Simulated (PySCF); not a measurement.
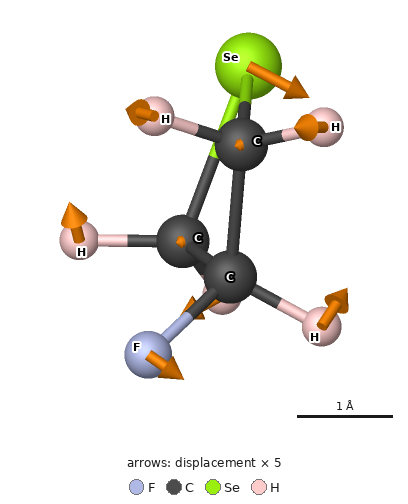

This is a relaxation of C3H5FSe. The starting structure is drawn; orange arrows show the displacements, magnified 5 times. The two geometries are superimposed by the best rigid fit.

A ball-and-stick model, seen from a free direction.

The start comes from GFN2-xTB.

Computed with PBE0-D3(BJ)/def2-SVP geometry optimisation, gas phase (PySCF). 

> What happened in the run?

The atom that moves furthest after the best rigid fit is the Se atom (0.15 Å). Largest moves by element: Se 0.15 Å, H 0.11 Å, F 0.09 Å, C 0.02 Å. Some distances before and after: C–H 1.095 → 1.103 Å, C–F 1.374 → 1.369 Å, C–Se 1.981 → 1.976 Å. Bond angles that change, for instance: C–C–H 112.4° → 109.9°, F–C–H 106.3° → 108.4°. Over 3 geometry steps the energy falls by 0.75 kcal/mol. Largest force component: 0.39 eV/Å at the start, 0.022 eV/Å at the end.

The PBE0-D3(BJ)/def2-SVP geometry optimisation behind this (10 atoms in its input) took 20 s of wall time on one thread (processor not recorded).
